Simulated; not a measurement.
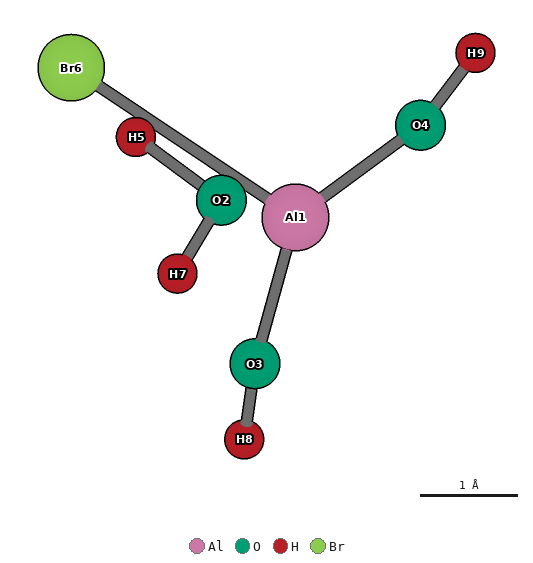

Figure 1. The input geometry (ball-and-stick view, seen at a tilt; atoms are numbered from 1 in the order of the input). Sticks mark near contacts.

**Run report: AlH₄BrO₃, geometry relaxation**

System: AlH₄BrO₃.
Method: RKS BHLYP-D4/def2-SVP.

The input holds or restrains some coordinates. It belongs to a series of runs on one base structure; here: pulled along the bonds that form and break, towards end B. Figures and captions count atoms from 1; the log counts them from 0 in places.

**What the program printed**
```
The last accepted step is kept in [file] (removed where the run ends without a failure and the disk answers)
Engine: dft, aarch64-unknown-linux-gnu
Functional definition: BHLYP
  parameter a = 0.5
  exchange = (1 - a)*b88_x + a*exact_x
  correlation = lyp_c
1132 factors; integrals over basis functions are off by at most 3.3e-4 eV
mean field evaluation 1: about -82825.8391 eV, gradient 7.2e1 eV
mean field evaluation 2: about -82822.3689 eV, gradient 8.5e1 eV
mean field evaluation 4: about -82834.8015 eV, gradient 2.4e0 eV
mean field evaluation 8: about -82834.8405 eV, gradient 1.9e-1 eV
mean field evaluation 16: about -82834.8406 eV, gradient 3.3e-5 eV
mean field -82834.84055870 eV, -3044.1242430605 hartree, gradient 3.3e-5 eV, S^2 0.000000; 0 other end points of the search recorded, 0 dependent functions left out
the calculation of the forces begins
reference -82834.84073265 eV, -3044.1242494530 hartree; 38, 38 occupied and 74, 74 virtual orbitals, 1132 factors
relax step   1: F+E_penalty+E_count = -82835.08687661 eV  Δ(F+E_penalty+E_count) = +0.000e0 eV  max|allowed force component| = 4.434e0 eV/Å  E_restraint = 28.48927228 eV  max|allowed force component, restraints' pulls added| = 3.308e1 eV/Å  Δτ_max = 0.0000 Å  (27 SCF iters, accepted)
  distance Al 0 - Br 5 = 2.8130 Å
  distance H 4 - O 1 = 1.2683 Å
  distance Al 0 - O 1 = 2.1811 Å
  distance H 4 - Br 5 = 1.9915 Å
these checks for a lower state are left out or cut short: starts, cluster_reference, orbital_swaps, neighbouring_geometries, increment
1132 factors; integrals over basis functions are off by at most 3.9e-4 eV
mean field -82835.16851633 eV, -3044.1362952813 hartree, gradient 1.8e-5 eV, S^2 0.000000; 0 other end points of the search recorded, 0 dependent functions left out
[... from here on the field's lines of each further geometry are left out, up to the last ...]
relax step   2: F+E_penalty+E_count = -82835.41361666 eV  Δ(F+E_penalty+E_count) = -3.267e-1 eV  max|allowed force component| = 4.602e0 eV/Å  E_restraint = 12.86775192 eV  max|allowed force component, restraints' pulls added| = 2.075e1 eV/Å  Δτ_max = 0.1948 Å  (30 SCF iters, accepted)
relax step   3: F+E_penalty+E_count = -82835.70089925 eV  Δ(F+E_penalty+E_count) = -2.873e-1 eV  max|allowed force component| = 1.969e0 eV/Å  E_restraint = 3.83738478 eV  max|allowed force component, restraints' pulls added| = 1.006e1 eV/Å  Δτ_max = 0.1949 Å  (29 SCF iters, accepted)
relax step   4: F+E_penalty+E_count = -82835.80955540 eV  Δ(F+E_penalty+E_count) = -1.087e-1 eV  max|allowed force component| = 1.955e0 eV/Å  E_restraint = 0.11944441 eV  max|allowed force component, restraints' pulls added| = 4.150e0 eV/Å  Δτ_max = 0.1937 Å  (30 SCF iters, accepted)
relax step   5: F+E_penalty+E_count = -82835.86645239 eV  Δ(F+E_penalty+E_count) = -5.690e-2 eV  max|allowed force component| = 1.772e0 eV/Å  E_restraint = 0.04002968 eV  max|allowed force component, restraints' pulls added| = 1.481e0 eV/Å  Δτ_max = 0.1917 Å  (29 SCF iters, accepted)
relax step   6: F+E_penalty+E_count = -82835.87085023 eV  Δ(F+E_penalty+E_count) = -4.398e-3 eV  max|allowed force component| = 1.757e0 eV/Å  E_restraint = 0.02434556 eV  max|allowed force component, restraints' pulls added| = 1.459e0 eV/Å  Δτ_max = 0.1923 Å  (30 SCF iters, accepted)
relax step   7: F+E_penalty+E_count = -82835.97923103 eV  Δ(F+E_penalty+E_count) = -1.084e-1 eV  max|allowed force component| = 8.552e-1 eV/Å  E_restraint = 0.03450274 eV  max|allowed force component, restraints' pulls added| = 7.278e-1 eV/Å  Δτ_max = 0.2000 Å  (35 SCF iters, accepted)
relax step   8: F+E_penalty+E_count = -82836.03193916 eV  Δ(F+E_penalty+E_count) = -5.271e-2 eV  max|allowed force component| = 1.131e0 eV/Å  E_restraint = 0.02671599 eV  max|allowed force component, restraints' pulls added| = 2.829e-1 eV/Å  Δτ_max = 0.2000 Å  (29 SCF iters, accepted)
relax step   9: F+E_penalty+E_count = -82836.04453056 eV  Δ(F+E_penalty+E_count) = -1.259e-2 eV  max|allowed force component| = 1.063e0 eV/Å  E_restraint = 0.02566376 eV  max|allowed force component, restraints' pulls added| = 1.120e-1 eV/Å  Δτ_max = 0.2000 Å  (29 SCF iters, accepted)
relax step  10: F+E_penalty+E_count = -82836.01145227 eV  Δ(F+E_penalty+E_count) = +3.308e-2 eV  max|allowed force component| = 1.283e0 eV/Å  E_restraint = 0.02482464 eV  max|allowed force component, restraints' pulls added| = 1.012e0 eV/Å  Δτ_max = 0.1951 Å  (31 SCF iters, rejected (line search))
the calculation of the forces begins
reference -82835.80700145 eV, -3044.1597591767 hartree; 38, 38 occupied and 74, 74 virtual orbitals, 1132 factors
relax step  11: F+E_penalty+E_count = -82836.04461181 eV  Δ(F+E_penalty+E_count) = -8.125e-5 eV  max|allowed force component| = 1.087e0 eV/Å  E_restraint = 0.02462728 eV  max|allowed force component, restraints' pulls added| = 1.018e-1 eV/Å  Δτ_max = 0.0756 Å  (29 SCF iters, accepted)
  distance Al 0 - Br 5 = 2.3731 Å
  distance H 4 - O 1 = 0.9629 Å
  distance Al 0 - O 1 = 3.1549 Å
  distance H 4 - Br 5 = 2.8112 Å
1132 factors; integrals over basis functions are off by at most 5.5e-4 eV
mean field evaluation 96: about -82835.7746 eV, gradient 3.1e-1 eV
```

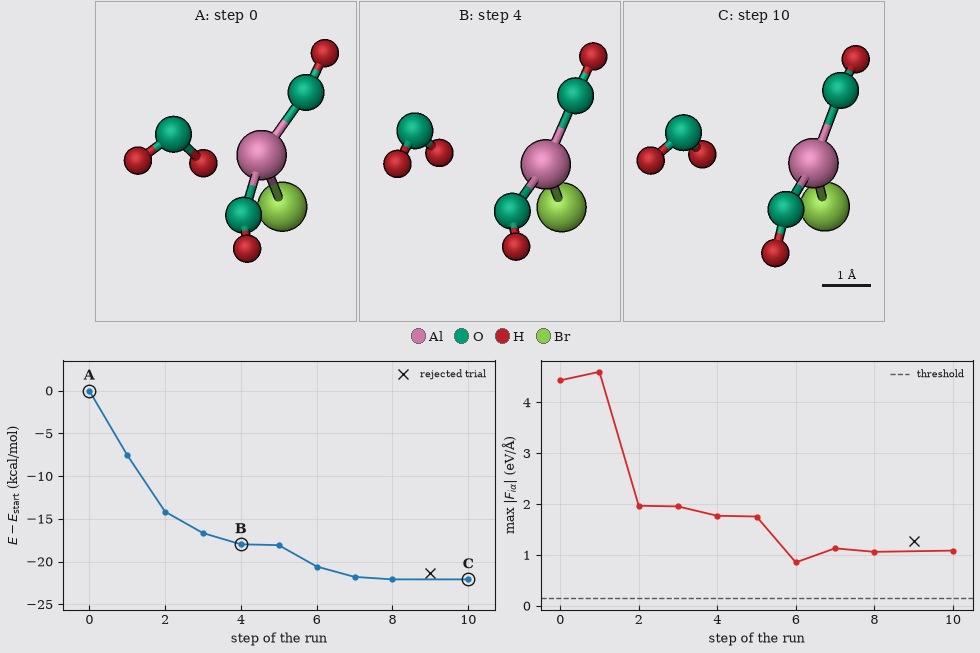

Figure 2. Frames of the restrained relaxation (ball-and-stick view, seen at a tilt) above the curves, on which the letters mark them (the first geometry is step 0 here and step 1 in the log).

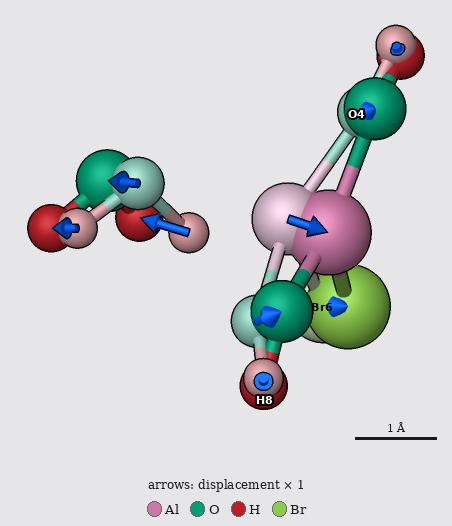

Figure 3. Start (faint) and end (solid) with the displacements as blue arrows, at true length (ball-and-stick view, seen at a tilt). The two geometries are laid on each other by the best rigid fit. H5 moves most after the best rigid fit: 0.65 Å. Largest moves by element: H 0.65 Å, Br 0.55 Å, Al 0.54 Å, O 0.48 Å. Among the contacts that change: Al1–Br6 2.813 → 2.373 Å, O2–H5 1.268 → 0.963 Å, Al1–O4 1.630 → 1.671 Å, Al1–O3 1.635 → 1.671 Å. New bonds form: O2–H5 (1.27 → 0.96 Å). Among the angles that change: Al1–O3–H8 161.6° → 129.4°, Al1–O4–H9 158.8° → 128.9°, O3–Al1–O4 134.8° → 120.8°. After 10 geometry steps the energy has fallen by 22.1 kcal/mol. The largest force component goes from 4.4 to 1.1 eV/Å. The line search rejected the trial step at point 9 (counted from 0) and went back. (Atoms are counted from 1 in the order of the input.)

```
mean field -82835.80682902 eV, -3044.1597528399 hartree, gradient 2.3e-5 eV, S^2 0.000000; 1 other end points of the search recorded, 0 dependent functions left out
the calculation of the forces begins
reference -82835.80700145 eV, -3044.1597591767 hartree; 38, 38 occupied and 74, 74 virtual orbitals, 1132 factors
Total energy: -82836.04478424 eV, -3044.1684975332 hartree
Atom 0 at    -0.522476    -0.796108    -0.414856 Å, force     0.456050     1.086967    -0.559487 eV/Å
Atom 1 at     1.333408     1.375919     0.923593 Å, force    -0.371438    -0.109288    -0.329447 eV/Å
Atom 2 at    -1.821103    -0.687414     0.631866 Å, force    -0.097784     0.056011    -0.005663 eV/Å
Atom 3 at     0.473482    -2.137362    -0.405962 Å, force    -0.009835     0.002432    -0.051116 eV/Å
Atom 4 at     1.234322     1.832386     0.081539 Å, force     0.051644    -0.112019     0.234002 eV/Å
Atom 5 at    -0.262959     0.863185    -2.091441 Å, force    -0.156928    -0.793868     0.758395 eV/Å
Atom 6 at     0.845030     1.912323     1.549355 Å, force     0.068327    -0.079776    -0.076000 eV/Å
Atom 7 at    -2.535799    -0.060951     0.644097 Å, force     0.076160    -0.055744    -0.002900 eV/Å
Atom 8 at     1.256294    -2.301878    -0.918091 Å, force    -0.016197     0.005285     0.032216 eV/Å
Dipole moment:    -0.116336     0.401645     0.024174 e Å
```

**Trajectory as extended XYZ (Å, eV, eV/Å), 11 frames, from step=1 to step=11**
```
9
Properties=species:S:1:pos:R:3:forces:R:3 step=1 energy=-82835.08688
Al   -0.2318   -0.5415   -0.0370    1.3130   2.7551  -0.4663
O     1.0721    0.9947    0.7979   -1.6256  -0.2202  -4.4337
O    -1.6866   -0.2364    0.6445   -0.4395  -0.0578   0.4058
O     0.5900   -1.8919   -0.4355    0.1309  -0.5876   0.0970
H     0.8688    1.4818   -0.3554    0.5087  -1.2273   2.8684
Br    0.0152    1.3037   -2.1459    0.1862  -0.8163   1.5748
H     0.6737    1.6142    1.4069   -0.2276   0.0556   0.0794
H    -2.6047   -0.2928    0.8619    0.2356  -0.0827  -0.1390
H     1.3035   -2.4317   -0.7373   -0.0815   0.1812   0.0136
9
Properties=species:S:1:pos:R:3:forces:R:3 step=2 energy=-82835.41362
Al   -0.3204   -0.5758   -0.1883    0.9401   2.4454  -1.3225
O     1.1823    1.1162    0.8226   -1.2169  -0.4632  -4.6015
O    -1.6970   -0.2429    0.6343    0.1038  -0.0574   0.2781
O     0.5872   -1.9066   -0.4373   -0.1398  -0.4104   0.2610
H     0.9472    1.4890   -0.1772    0.9837  -0.7866   3.4170
Br   -0.0655    1.2129   -2.2077   -0.1082  -1.2776   1.6004
H     0.6647    1.6301    1.4201   -0.5463   0.6151   0.4611
H    -2.6047   -0.2918    0.8711   -0.1692  -0.0703   0.0008
H     1.3066   -2.4310   -0.7376    0.1528   0.0051  -0.0944
9
Properties=species:S:1:pos:R:3:forces:R:3 step=3 energy=-82835.70090
Al   -0.4193   -0.6158   -0.3515    0.7895   1.9691  -1.3112
O     1.2812    1.2226    0.8521   -0.4129  -0.9638  -0.3869
O    -1.6975   -0.2449    0.6286    0.3080  -0.1613   0.0070
O     0.5863   -1.9117   -0.4335   -0.4453  -0.1363   0.2489
H     1.0306    1.5156   -0.0246    0.2128   0.4728  -0.2872
Br   -0.1393    1.1149   -2.2396   -0.2357  -1.4153   1.5374
H     0.6538    1.6410    1.4295   -0.2352   0.2544   0.3027
H    -2.6043   -0.2912    0.8777   -0.1142  -0.0537  -0.0037
H     1.3087   -2.4305   -0.7387    0.1330   0.0342  -0.1071
9
Properties=species:S:1:pos:R:3:forces:R:3 step=4 energy=-82835.80955
Al   -0.5160   -0.6574   -0.5141    0.7266   1.2783  -0.4145
O     1.3770    1.3242    0.9310   -0.4535  -0.7645   1.9029
O    -1.6887   -0.2524    0.6043    0.2675  -0.2740  -0.2399
O     0.5655   -1.9096   -0.4435   -0.5862  -0.0274   0.1122
H     1.1642    1.6087    0.0767   -0.2635   0.8125  -1.9552
Br   -0.2413    0.9625   -2.2476   -0.1869  -0.9390   0.9088
H     0.6364    1.6430    1.4633    0.4431  -0.1667  -0.1836
H    -2.5943   -0.2943    0.8713    0.0446  -0.0408  -0.0478
H     1.2974   -2.4246   -0.7411    0.0082   0.1217  -0.0827
9
Properties=species:S:1:pos:R:3:forces:R:3 step=5 energy=-82835.86645
Al   -0.4601   -0.6526   -0.4412    0.6210   1.7719  -1.6598
O     1.4283    1.4612    0.9539   -0.7814  -0.4828   0.5288
O    -1.6640   -0.3659    0.6057   -1.3397   0.1840   1.0000
O     0.4449   -1.9903   -0.4797    0.6855  -1.2084   0.0916
H     1.2406    1.7845    0.0811   -0.0223   0.3167  -0.4821
Br   -0.2185    0.9297   -2.1857   -0.0635  -0.6850   0.8326
H     0.6473    1.7078    1.4684    0.4933  -0.0456  -0.2528
H    -2.5979   -0.3766    0.7815    0.4026   0.0479  -0.0343
H     1.1796   -2.4976   -0.7840    0.0046   0.1011  -0.0240
9
Properties=species:S:1:pos:R:3:forces:R:3 step=6 energy=-82835.87085
Al   -0.4842   -0.7041   -0.5027    0.6465   1.7566  -0.9727
O     1.3616    1.4017    0.9535   -1.7250   0.8842   0.6164
O    -1.6513   -0.3596    0.5945   -0.7257  -0.0004   0.4801
O     0.4503   -2.0387   -0.5010    0.2390  -0.7682   0.0765
H     1.1907    1.8150    0.0980    0.1907  -0.1384   0.2238
Br   -0.1848    0.9304   -2.1973   -0.1452  -0.8119   0.7607
H     0.7112    1.8719    1.5456    1.2896  -1.0150  -1.0829
H    -2.5713   -0.3635    0.8178    0.1897   0.0072  -0.0386
H     1.1780   -2.5531   -0.8081    0.0402   0.0858  -0.0633
9
Properties=species:S:1:pos:R:3:forces:R:3 step=7 energy=-82835.97923
Al   -0.4550   -0.7101   -0.4845    0.5609   0.5346  -0.3878
O     1.3147    1.4645    0.9542   -0.3281  -0.2444  -0.4328
O    -1.5976   -0.4793    0.7115   -0.5671   0.1999  -0.0951
O     0.3318   -2.1987   -0.5198    0.4956   0.1973  -0.2363
H     1.1628    1.8885    0.1031    0.0739  -0.0346   0.2612
Br   -0.0814    0.8751   -2.2013   -0.2429  -0.7667   0.8552
H     0.6648    1.8522    1.5404    0.0303  -0.0335  -0.0524
H    -2.5185   -0.2334    0.7874    0.5658  -0.0665  -0.0890
H     1.1786   -2.4587   -0.8908   -0.5884   0.2139   0.1769
9
Properties=species:S:1:pos:R:3:forces:R:3 step=8 energy=-82836.03194
Al   -0.4867   -0.7759   -0.4017    0.4062   1.1314  -0.5863
O     1.3490    1.4091    0.9426   -0.4129  -0.1919  -0.3146
O    -1.7485   -0.5876    0.6772   -0.1672   0.0010  -0.0124
O     0.4872   -2.1320   -0.4130   -0.0185  -0.0541  -0.0393
H     1.2342    1.8380    0.0891    0.0607  -0.0674   0.1883
Br   -0.2211    0.8506   -2.1073   -0.1606  -0.7657   0.7585
H     0.7289    1.8566    1.5197    0.0915  -0.0401  -0.0483
H    -2.5611   -0.0909    0.6672    0.2829  -0.0928  -0.0356
H     1.2184   -2.3679   -0.9735   -0.0820   0.0797   0.0898
9
Properties=species:S:1:pos:R:3:forces:R:3 step=9 energy=-82836.04453
Al   -0.5204   -0.7981   -0.4132    0.3964   1.0625  -0.5800
O     1.3088    1.3833    0.9408   -0.3019  -0.1542  -0.3430
O    -1.8273   -0.7036    0.6240   -0.0217   0.0026  -0.0069
O     0.4612   -2.1497   -0.4228   -0.0090   0.0191  -0.0041
H     1.2378    1.8194    0.0854    0.0236  -0.0696   0.2600
Br   -0.2553    0.8563   -2.0940   -0.1453  -0.7779   0.7784
H     0.8837    1.9760    1.5617    0.0361  -0.0847  -0.1099
H    -2.5372   -0.0745    0.6457    0.0034   0.0110   0.0016
H     1.2488   -2.3092   -0.9276    0.0183  -0.0087   0.0039
9
Properties=species:S:1:pos:R:3:forces:R:3 step=10 energy=-82836.01145 accepted=F
Al   -0.4961   -0.7775   -0.3848    0.3997   0.9482  -0.7769
O     1.3814    1.4114    0.8967   -1.2834   0.4420   0.4501
O    -1.8122   -0.6771    0.6385    0.1941  -0.1007   0.0686
O     0.4439   -2.1600   -0.4255    0.0717   0.0602   0.0036
H     1.2569    1.9041    0.0753    0.0604  -0.2143   0.3354
Br   -0.2294    0.8679   -2.0725   -0.1637  -0.7542   0.7676
H     0.7549    1.8336    1.5273    0.9444  -0.5533  -0.8945
H    -2.5405   -0.0754    0.6609   -0.1452   0.1480  -0.0102
H     1.2414   -2.3269   -0.9159   -0.0781   0.0240   0.0563
9
Properties=species:S:1:pos:R:3:forces:R:3 step=11 energy=-82836.04461
Al   -0.5225   -0.7961   -0.4149    0.4561   1.0870  -0.5595
O     1.3334    1.3759    0.9236   -0.3714  -0.1093  -0.3294
O    -1.8211   -0.6874    0.6319   -0.0978   0.0560  -0.0057
O     0.4735   -2.1374   -0.4060   -0.0098   0.0024  -0.0511
H     1.2343    1.8324    0.0815    0.0516  -0.1120   0.2340
Br   -0.2630    0.8632   -2.0914   -0.1569  -0.7939   0.7584
H     0.8450    1.9123    1.5494    0.0683  -0.0798  -0.0760
H    -2.5358   -0.0610    0.6441    0.0762  -0.0557  -0.0029
H     1.2563   -2.3019   -0.9181   -0.0162   0.0053   0.0322
```

This output came from the following input.

**Input**
```yaml
crystal:
  periodic: [false, false, false]
  atoms:
    - { symbol: Al, position_ang: [-0.2318, -0.5415, -0.037] }
    - { symbol: O, position_ang: [1.0721, 0.9947, 0.7979] }
    - { symbol: O, position_ang: [-1.6866, -0.2364, 0.6445] }
    - { symbol: O, position_ang: [0.59, -1.8919, -0.4355] }
    - { symbol: H, position_ang: [0.8688, 1.4818, -0.3554] }
    - { symbol: Br, position_ang: [0.0152, 1.3037, -2.1459] }
    - { symbol: H, position_ang: [0.6737, 1.6142, 1.4069] }
    - { symbol: H, position_ang: [-2.6047, -0.2928, 0.8619] }
    - { symbol: H, position_ang: [1.3035, -2.4317, -0.7373] }
basis:
  gaussian: { orbitals: def2-SVP }
hamiltonian:
  xc: { name: BHLYP }
  dispersion: d4
relax:
  f_tol: 0.15
  max_steps: 25
  restrain:
    - { distance: [0, 5], at: 2.41, k: 30.0 }
    - { distance: [4, 1], at: 0.97, k: 30.0 }
    - { distance: [0, 1], at: 3.17, k: 30.0 }
    - { distance: [4, 5], at: 2.81, k: 30.0 }
```

Command:
```bash
dft run input.yaml --threads 2 --pin off --max-ram 3072MiB --backend cpu --events-out ev --progress --plain --runs-dir out
```

**Results in brief**

| quantity | value |
| --- | --- |
| outcome | converged under the restraints of the input |
| total energy | −82836.0448 eV |
| mean-field energy | −82835.8070 eV |
| largest force (length of the vector) at the end, held atoms and coordinates included | 1.305 eV/Å |
| hardware | 2 threads of Arm Neoverse V2, 24 GiB of memory available, shared host |
| wall time | 31 s (CPU time 61 s) |
| peak memory | 0.27 GiB |
